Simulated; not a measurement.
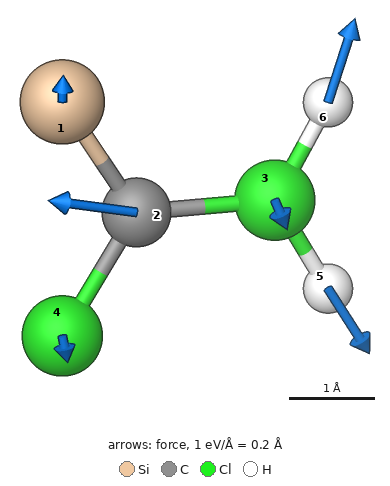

Starting geometry of CH2Cl2Si with the computed forces as blue arrows. A ball-and-stick model, seen at a tilt.



All numbers below come from RKS PBE-D4/def2-SVP. (force threshold 0.03 eV/Å; at most 250 steps)

Q: Is this structure relaxed? If not, where do the atoms go?

A: It isn't relaxed: the largest force vector, on C2, is 5.69 eV/Å. The final displacements follow the starting forces only in part (cosine between the two patterns 0.54). After 17 accepted moves (18 points after the start) the energy has fallen by 680.3 kJ/mol. The largest force component goes from 4.9 to 0.021 eV/Å. The line search rejected the trial step at point 16 of the run, counted from 0. The forces were under the threshold at step 13 (counted from 0), but the run went on from there. The largest move after the best rigid fit is that of H6, 1.50 Å. By element the largest moves are H 1.50 Å, Cl 1.17 Å, C 0.68 Å, Si 0.61 Å. Among the contacts that change: Si1–H6 3.322 → 1.520 Å, Cl3–H6 1.330 → 3.087 Å, C2–Cl3 1.722 → 3.359 Å, Si1–Cl3 3.017 → 4.011 Å. New bonds form: Si1–H6 (3.32 → 1.52 Å). Bonds break: C2–Cl3 (1.72 → 3.36 Å), Cl3–H6 (1.33 → 3.09 Å). Among the angles between lasting bonds that change: Si1–C2–Cl4 115.0° → 161.9°. The run took 20 s on 2 threads of Arm Neoverse V2, on a shared host.
